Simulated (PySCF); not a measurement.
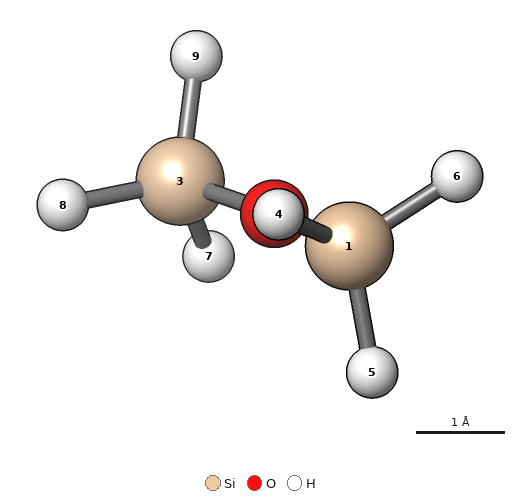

**Figure 1.** The input geometry (ball-and-stick view, seen at a tilt; atoms are numbered from 1 in the order of the input). Bond lengths as drawn: H–Si 1.46 Å and O–Si 1.62 Å.

**NMR shielding calculation, with input and output: Si2H6O**

- system: Si2H6O (disiloxane), SMILES [SiH3]O[SiH3]
- method: GIAO PBE0/pcSseg-1 NMR shielding, non-relativistic, gas phase (PySCF 2.14.0)

The run did not end well. The geometry comes from this level: GFN2-xTB.

### The input
```
{"job": {"kind": "nmr", "xc": "PBE0", "basis": "pcSseg-1", "pop": true, "scf": {"max_cycle": 5}}, "charge": 0, "multiplicity": 1}
Si    -1.592559    -0.217384     0.079980
O      0.020394    -0.105055     0.090803
Si     1.597316     0.209598    -0.077850
H     -2.121871     1.023532    -0.484002
H     -1.924369    -1.373643    -0.750796
H     -1.988900    -0.399895     1.474265
H      2.256533    -1.089486    -0.192186
H      1.759147     1.017997    -1.285234
H      2.007870     0.940329     1.119841
```

The first line tells a small driver script what to run in PySCF; the rest is the geometry in Å.

Machine: 1 CPU thread, shared host.

Run as:
```bash
OMP_NUM_THREADS=1 python <driver script> task.json out
```

### Output
```
final grid: 67296 points
cycle   1  E = -657.4097434172  dE =  1.018e-01  |g| = 7.547e-01  |ddm| = 2.628e+00
cycle   2  E = -657.2148885105  dE =  1.949e-01  |g| = 1.255e+00  |ddm| = 1.527e+00
cycle   3  E = -657.5064403009  dE = -2.916e-01  |g| = 5.690e-02  |ddm| = 1.114e+00
cycle   4  E = -657.5070828248  dE = -6.425e-04  |g| = 1.449e-02  |ddm| = 6.786e-02
cycle   5  E = -657.5071153936  dE = -3.257e-05  |g| = 8.635e-04  |ddm| = 1.575e-02
SCF not converged, last energy = -657.5071153936
```

### What the run reported

| quantity | value |
| --- | --- |
| outcome | not converged |
| total energy | −657.507115 hartree |
| HOMO | −8.51 eV |
| LUMO | 0.11 eV |
| dipole moment | 0.17 D |
| wall time | 1.3 s |
| peak memory | 0.42 GiB |

### Diagnosis

Some settings of this run were drawn to be unusual or wrong. The run did not converge. At least one of its steps failed, so the values that rest on that step are not results.

Hardware: one thread of Arm Neoverse V1. The machine was shared with other jobs.
